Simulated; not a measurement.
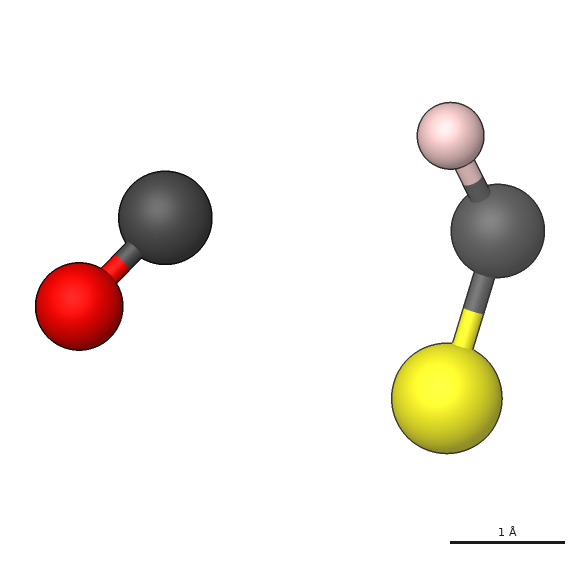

The picture comes from a calculation with the program.

Colours: carbon dark grey, sulfur yellow, oxygen red, hydrogen pink.

State: neutral, doublet.

Question: Which formula does it have?

Answer: C2HOS, 5 atoms: 2 carbon, 1 hydrogen, 1 oxygen and 1 sulfur. Judged by distances it falls into 2 fragments: CHS, CO.

Question: How many sets of symmetry-equivalent atoms are there?

Answer: 5: 1 C, 1 C, 1 S, 1 O, 1 H.

Question: Which point group does it belong to?

Answer: Cs.

Question: Count the bonded pairs by element.

Answer: 1 C–O, 1 C–S, 1 C–H. Sticks follow a distance rule.

Timing: the PBE0-D4/def2-TZVP run behind this (5 atoms in its input) took 31 s of wall time on 2 threads of Arm Neoverse V2. The host was shared, and the program was a development build.
